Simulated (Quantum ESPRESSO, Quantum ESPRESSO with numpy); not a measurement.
# Carriers in RbLiH2 (invented, alpha-NaFeO2 type), part 6 of 6

How do electrons and holes move in RbLiH2 (invented, alpha-NaFeO2 type)? Find the band edges, their curvature and the transport coefficients against doping.

Quantum ESPRESSO 7.5; DFT PBEsol, scalar-relativistic, plane waves, PseudoDojo norm-conserving pseudopotentials.

So far. Step 6 (Bands along a path): On this path the gap is indirect, 2.48 eV, with the valence top at L and the conduction bottom at F. The least direct gap is 2.62 eV. Step 7 (Curvature at the band edges): The refined gap is 2.477 eV, 27 meV under the value on the ground-state mesh, which misses an extremum.

## Step 8: Transport from the interpolated bands (continued)

Rigid bands, constant relaxation time; rows that the mesh does not resolve are left out; y agrees with x. Transport, by row, the first 40 of 48 rows:

| T (K) | doping (cm^-3, + holes) | mu - E_VBM (eV) | S x (uV/K) | S z (uV/K) | sigma/tau x (1/(Ω m s)) | sigma/tau z (1/(Ω m s)) | kappa_e/tau x (W/(m K s)) | kappa_e/tau z (W/(m K s)) | S² sigma/tau x (W/(m K² s)) | S² sigma/tau z (W/(m K² s)) | R_H, B along z (cm³/C) | Lorenz number (1e-8 V²/K²) | conductivity mass (m_e) | minority/majority carriers | mean S with tau ~ 1/DOS (uV/K) |
| --- | --- | --- | --- | --- | --- | --- | --- | --- | --- | --- | --- | --- | --- | --- | --- |
| 300 | -1.00e21 | 2.637 | -68.2 | -56 | 5.79e19 | 1.30e19 | 3.85e14 | 8.70e13 | 2.69e11 | 4.08e10 | -0.00617 | 2.22 | 0.656 | 8.90e-46 | -48.5 |
| 300 | -3.00e20 | 2.547 | -128.2 | -115.9 | 1.80e19 | 4.76e18 | 1.16e14 | 2.79e13 | 2.96e11 | 6.39e10 | -0.0207 | 2.13 | 0.623 | 9.70e-44 | -83.7 |
| 300 | -1.00e20 | 2.497 | -202.6 | -194.9 | 6.09e18 | 1.67e18 | 3.71e13 | 9.05e12 | 2.50e11 | 6.33e10 | -0.0623 | 2 | 0.611 | 2.00e-42 | -152.5 |
| 300 | -3.00e19 | 2.458 | -298 | -292.7 | 1.84e18 | 5.05e17 | 1.09e13 | 2.66e12 | 1.63e11 | 4.32e10 | -0.208 | 1.94 | 0.607 | 3.00e-41 | -244.6 |
| 300 | -1.00e19 | 2.427 | -390.1 | -385.6 | 6.14e17 | 1.69e17 | 3.59e12 | 8.79e11 | 9.34e10 | 2.51e10 | -0.624 | 1.92 | 0.606 | 3.00e-40 | -335.5 |
| 300 | -3.00e18 | 2.395 | -493 | -488.7 | 1.84e17 | 5.06e16 | 1.07e12 | 2.63e11 | 4.48e10 | 1.21e10 | -2.08 | 1.92 | 0.605 | 3.50e-39 | -437.9 |
| 300 | -1.00e18 | 2.366 | -587.4 | -583.1 | 6.14e16 | 1.69e16 | 3.57e11 | 8.76e10 | 2.12e10 | 5.73e9 | -6.24 | 1.91 | 0.605 | 3.10e-38 | -532.2 |
| 300 | -1.00e17 | 2.307 | -785.7 | -781.5 | 6.14e15 | 1.69e15 | 3.57e10 | 8.75e9 | 3.79e9 | 1.03e9 | -62.4 | 1.91 | 0.605 | 3.20e-36 | -730.4 |
| 300 | 1.00e17 | 0.1935 | 841.4 | 838.6 | 2.60e15 | 4.07e15 | 1.33e10 | 2.06e10 | 1.84e9 | 2.86e9 | 43.7 | 1.7 | 0.912 | 3.20e-36 | 806.6 |
| 300 | 1.00e18 | 0.134 | 643 | 640.2 | 2.60e16 | 4.07e16 | 1.33e11 | 2.06e11 | 1.07e10 | 1.67e10 | 4.37 | 1.7 | 0.912 | 3.20e-38 | 608.2 |
| 300 | 3.00e18 | 0.1054 | 548.4 | 545.6 | 7.80e16 | 1.22e17 | 4.00e11 | 6.17e11 | 2.34e10 | 3.63e10 | 1.46 | 1.7 | 0.913 | 3.50e-39 | 513.6 |
| 300 | 1.00e19 | 0.0739 | 444.8 | 442.1 | 2.60e17 | 4.06e17 | 1.34e12 | 2.06e12 | 5.14e10 | 7.94e10 | 0.437 | 1.7 | 0.913 | 3.10e-40 | 410.2 |
| 300 | 3.00e19 | 0.0443 | 350.7 | 348.1 | 7.79e17 | 1.22e18 | 4.04e12 | 6.23e12 | 9.59e10 | 1.47e11 | 0.145 | 1.72 | 0.914 | 3.30e-41 | 316.3 |
| 300 | 1.00e20 | 0.009 | 249.2 | 246.7 | 2.59e18 | 4.04e18 | 1.38e13 | 2.13e13 | 1.61e11 | 2.46e11 | 0.0435 | 1.77 | 0.917 | 2.50e-42 | 215.2 |
| 300 | 3.00e20 | -0.0314 | 161.6 | 159.6 | 7.70e18 | 1.19e19 | 4.42e13 | 6.74e13 | 2.01e11 | 3.03e11 | 0.0143 | 1.9 | 0.929 | 1.70e-43 | 128 |
| 300 | 1.00e21 | -0.1024 | 85.6 | 83.5 | 2.44e19 | 3.72e19 | 1.62e14 | 2.40e14 | 1.79e11 | 2.59e11 | 0.00405 | 2.19 | 0.984 | 3.40e-45 | 50.5 |
| 600 | -1.00e21 | 2.625 | -117.9 | -104 | 5.70e19 | 1.24e19 | 6.71e14 | 1.46e14 | 7.93e11 | 1.35e11 | -0.00615 | 1.96 | 0.668 | 4.20e-23 | -92.5 |
| 600 | -3.00e20 | 2.515 | -203.7 | -186.8 | 1.76e19 | 4.22e18 | 1.98e14 | 4.42e13 | 7.28e11 | 1.47e11 | -0.0206 | 1.87 | 0.645 | 1.10e-21 | -158.7 |
| 600 | -1.00e20 | 2.444 | -291.1 | -274.7 | 5.91e18 | 1.47e18 | 6.57e13 | 1.47e13 | 5.01e11 | 1.11e11 | -0.062 | 1.83 | 0.637 | 1.40e-20 | -240 |
| 600 | -3.00e19 | 2.377 | -392.1 | -376.1 | 1.78e18 | 4.46e17 | 1.96e13 | 4.38e12 | 2.73e11 | 6.31e10 | -0.207 | 1.82 | 0.634 | 1.70e-19 | -338.7 |
| 600 | -1.00e19 | 2.318 | -485.9 | -470.1 | 5.93e17 | 1.49e17 | 6.54e12 | 1.46e12 | 1.40e11 | 3.30e10 | -0.621 | 1.81 | 0.633 | 1.60e-18 | -431.9 |
| 600 | -3.00e18 | 2.255 | -589.4 | -573.6 | 1.78e17 | 4.48e16 | 1.96e12 | 4.37e11 | 6.19e10 | 1.48e10 | -2.07 | 1.81 | 0.632 | 1.80e-17 | -535.1 |
| 600 | -1.00e18 | 2.198 | -684 | -668.2 | 5.94e16 | 1.50e16 | 6.54e11 | 1.46e11 | 2.78e10 | 6.68e9 | -6.21 | 1.81 | 0.632 | 1.60e-16 | -629.6 |
| 600 | -1.00e17 | 2.079 | -882.4 | -866.6 | 5.94e15 | 1.50e15 | 6.54e10 | 1.46e10 | 4.62e9 | 1.12e9 | -62.1 | 1.81 | 0.632 | 1.60e-14 | -828 |
| 600 | 1.00e17 | 0.4365 | 928.1 | 922.3 | 2.45e15 | 3.73e15 | 2.63e10 | 3.73e10 | 2.11e9 | 3.17e9 | 41.7 | 1.74 | 0.979 | 1.60e-14 | 879.7 |
| 600 | 1.00e18 | 0.3175 | 729.7 | 723.9 | 2.45e16 | 3.73e16 | 2.63e11 | 3.73e11 | 1.31e10 | 1.95e10 | 4.17 | 1.74 | 0.979 | 1.60e-16 | 681.3 |
| 600 | 3.00e18 | 0.2606 | 635 | 629.2 | 7.36e16 | 1.12e17 | 7.90e11 | 1.12e12 | 2.97e10 | 4.42e10 | 1.39 | 1.74 | 0.979 | 1.80e-17 | 586.6 |
| 600 | 1.00e19 | 0.198 | 531.4 | 525.6 | 2.45e17 | 3.72e17 | 2.63e12 | 3.73e12 | 6.93e10 | 1.03e11 | 0.417 | 1.74 | 0.98 | 1.60e-18 | 483 |
| 600 | 3.00e19 | 0.1404 | 437.1 | 431.3 | 7.35e17 | 1.12e18 | 7.92e12 | 1.12e13 | 1.40e11 | 2.07e11 | 0.139 | 1.74 | 0.981 | 1.70e-19 | 388.6 |
| 600 | 1.00e20 | 0.0751 | 334.7 | 328.7 | 2.44e18 | 3.70e18 | 2.66e13 | 3.76e13 | 2.73e11 | 4.00e11 | 0.0415 | 1.76 | 0.985 | 1.50e-20 | 286 |
| 600 | 3.00e20 | 0.0099 | 243.9 | 237.6 | 7.25e18 | 1.09e19 | 8.10e13 | 1.14e14 | 4.31e11 | 6.17e11 | 0.0137 | 1.81 | 0.998 | 1.40e-21 | 194.7 |
| 600 | 1.00e21 | -0.0803 | 154 | 146.3 | 2.33e19 | 3.45e19 | 2.76e14 | 3.84e14 | 5.52e11 | 7.38e11 | 0.00398 | 1.92 | 1.04 | 7.30e-23 | 104 |
| 900 | -1.00e21 | 2.603 | -153.3 | -139.8 | 5.60e19 | 1.18e19 | 9.13e14 | 1.90e14 | 1.32e12 | 2.32e11 | -0.00614 | 1.81 | 0.682 | 2.30e-15 | -127.7 |
| 900 | -3.00e20 | 2.469 | -248 | -231.6 | 1.72e19 | 3.87e18 | 2.68e14 | 5.71e13 | 1.06e12 | 2.07e11 | -0.0206 | 1.72 | 0.664 | 4.20e-14 | -209.8 |
| 900 | -1.00e20 | 2.372 | -339.5 | -322.5 | 5.76e18 | 1.32e18 | 8.87e13 | 1.90e13 | 6.63e11 | 1.38e11 | -0.0618 | 1.7 | 0.658 | 4.40e-13 | -296.7 |
| 900 | -3.00e19 | 2.275 | -442 | -424.9 | 1.73e18 | 4.02e17 | 2.66e13 | 5.69e12 | 3.38e11 | 7.25e10 | -0.206 | 1.69 | 0.656 | 5.20e-12 | -397.6 |
| 900 | -1.00e19 | 2.188 | -536.3 | -519.2 | 5.77e17 | 1.34e17 | 8.85e12 | 1.90e12 | 1.66e11 | 3.62e10 | -0.618 | 1.69 | 0.656 | 4.80e-11 | -491.4 |
| 900 | -3.00e18 | 2.094 | -639.9 | -622.8 | 1.73e17 | 4.03e16 | 2.65e12 | 5.69e11 | 7.10e10 | 1.56e10 | -2.06 | 1.69 | 0.656 | 5.30e-10 | -594.9 |
| 900 | -1.00e18 | 2.009 | -734.6 | -717.5 | 5.78e16 | 1.34e16 | 8.84e11 | 1.90e11 | 3.12e10 | 6.92e9 | -6.18 | 1.69 | 0.656 | 4.80e-9 | -689.4 |
| 900 | -1.00e17 | 1.83 | -933 | -915.9 | 5.78e15 | 1.34e15 | 8.84e10 | 1.90e10 | 5.03e9 | 1.13e9 | -61.8 | 1.69 | 0.655 | 4.80e-7 | -887.8 |

Mean of the diagonal. Seebeck coefficient against p-type doping:

| p-type doping (cm^-3) | 300 K (μV/K) | 600 K (μV/K) | 900 K (μV/K) |
| --- | --- | --- | --- |
| 1.0e17 | 840 | 926 | 978 |
| 1.0e18 | 642 | 728 | 779 |
| 3.0e18 | 547 | 633 | 684 |
| 1.0e19 | 444 | 530 | 581 |
| 3.0e19 | 350 | 435 | 486 |
| 1.0e20 | 248 | 333 | 383 |
| 3.0e20 | 161 | 242 | 291 |
| 1.0e21 | 84.9 | 151 | 194 |

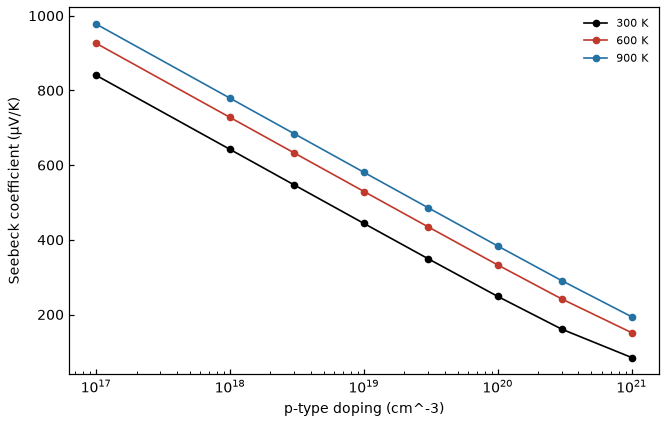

Seebeck coefficient, plotted against p-type doping.

The density of states has structure finer than the step of the table below, so its rows give means over 0.25 eV, whole bins alone (the curve runs from -1.5 to 3.96 eV). Peaks (eV: height): -0.500: 4.67, 3.940: 1.99.

The density of states by energy, zero at the valence-band maximum; means over each step:

| energy (eV) | density of states (states/eV/cell) |
| --- | --- |
| -1.25 | 1.24 |
| -1.00 | 1.02 |
| -0.75 | 2.09 |
| -0.50 | 3.24 |
| -0.25 | 1.55 |
| 0.00 | 0.315 |
| 0.25 | 0 |
| 0.50 | 0 |
| 0.75 | 0 |
| 1.00 | 0 |
| 1.25 | 0 |
| 1.50 | 0 |
| 1.75 | 0 |
| 2.00 | 0 |
| 2.25 | 0 |
| 2.50 | 0.215 |
| 2.75 | 0.751 |
| 3.00 | 0.863 |
| 3.25 | 1.00 |
| 3.50 | 1.20 |
| 3.75 | 1.62 |

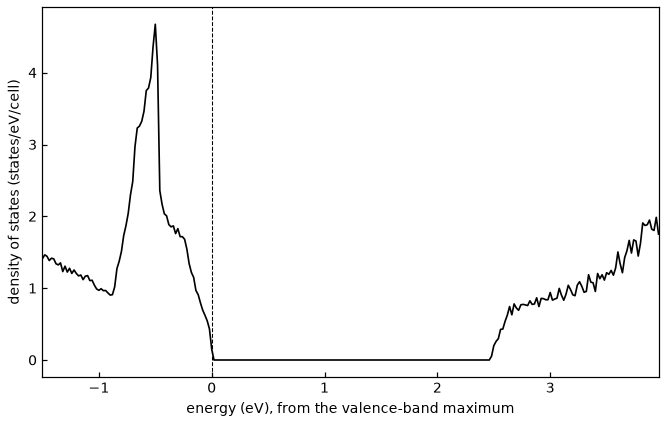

Density of states against energy.

Settings: bands on 12×12×12 points, 1083 star functions (5 a point), sums on 81×81×81; no shift of the gap.

The thermal density-of-states mass of electrons, 2 mₑ, agrees with 2.0 mₑ from the curvature and the valley count.

## Step 9: Results

```
gap                                                      : 2.477 eV, indirect
valence-band maximum                                     : L
conduction-band minimum                                  : F
electron masses (mₑ)                                     : 0.397, 0.477, 4.63
electron valleys                                         : 3
hole valleys                                             : 3
hole masses along [100], from the top branch down (mₑ)   : 2.17
hole masses along [001], from the top branch down (mₑ)   : 0.649
Seebeck coefficient at 300 K, n-type 1e19 cm⁻³ (x, y, z) : -390, -390, -386 µV/K
Seebeck coefficient at 300 K, p-type 1e19 cm⁻³ (x, y, z) : 445, 445, 442 µV/K
```

In words: RbLiH2 (invented, alpha-NaFeO2 type) has an indirect gap of 2.48 eV at this level, from L to F, with conductivity masses of 0.62 mₑ (from the curvature) for electrons and 0.91 mₑ (thermal average) for holes. The conduction valley is strongly anisotropic: its heaviest mass is 12 times its lightest. A second conduction valley lies only 0.017 eV higher, about kT at 300 K or less and within the error of the functional, so it shares the electrons and the place of the minimum is not settled. At 1e20 cm⁻³ and 300 K the power factor over τ is about equal for electrons and holes. Between 1e17 and 1e18 cm⁻³ the Seebeck coefficient of holes falls by 198 µV/K, the (k/e) ln 10 = 198 µV/K a decade of a non-degenerate gas. The order of the valleys is fragile: by their volume potentials in PBEsol the Γ valley drops below the F valley at a volume change of about +1.5 %, while the starting entry lies at +2.3 %, beyond that point. Semilocal functionals usually give gaps that are too small, and light masses that are too light along with them. Spin–orbit coupling is left out, which can shift and split bands of the heavier elements. The structure was built on a prototype and is not known to exist; its stability against other structures was not tested. An elastic constant combination is negative: this structure is mechanically unstable.

Measured cost of this study's runs, whether or not they are used above (Quantum ESPRESSO's pw.x, PBEsol, RbLiH2, 4 atoms, cutoff 74 Ry), all on 4 MPI ranks of Arm Neoverse V1, shared host:

| run | k-mesh | dense mesh | runs | wall time |
| --- | --- | --- | --- | --- |
| SCF | 6×6×6 | – | 1 | 17 s |
| cell relaxation | 9×9×9 | – | 1 | 13 min |
| SCF | 9×9×9 | – | 1 | 54 s |
| states at fixed density | 12×12×12 | 12×12×12 | 1 | 2.2 min |
| bands at fixed density | – | – | 2 | 41 s to 3.4 min each |

Each time is that of one step. Some steps read the files of earlier runs, which need not all be listed here.

[Launcher and loader lines and one remark on files are left out of these logs.]

[Logs are printed without paths, hosts, clocks, repeated set-up lines and the standing remarks that a program may print on its own settings, such as how far it seeks lower states.]

[Hosts, paths, dates, database ids (printed as entryN), source tags and the programs' standing remarks are cut or masked in the printed files.]
